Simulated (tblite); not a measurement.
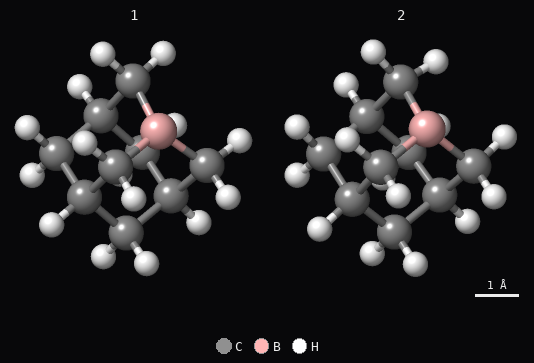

Two geometries of C9H15B, drawn at one scale. One is the start of a relaxation, the other its converged end. A ball-and-stick model, seen from a free direction.

Computed with tblite 0.8.0, GFN2-xTB geometry optimisation, gas phase. 

Which of the two is the end point?

Structure 1 is the relaxed one. The atom that moves furthest after the best rigid fit is an H atom (0.25 Å). By element the largest moves are H 0.25 Å, B 0.12 Å, C 0.06 Å. Some distances before and after: B–C 1.616 → 1.569 Å, C–H 1.125 → 1.090 Å, C–C 1.523 → 1.552 Å, C–C 1.514 → 1.529 Å. Among the angles between lasting bonds that change: B–C–H 107.4° → 116.2°, B–C–H 108.4° → 116.3°, B–C–C 105.2° → 98.8°. The energy falls by 13.3 kcal/mol in 35 geometry steps.

Timing: the GFN2-xTB geometry optimisation behind this (25 atoms in its input) needed 0.32 s (wall time) on one thread of Arm Neoverse V1, with a peak memory of 0.18 GiB. The host was shared with other jobs, which can slow a run.
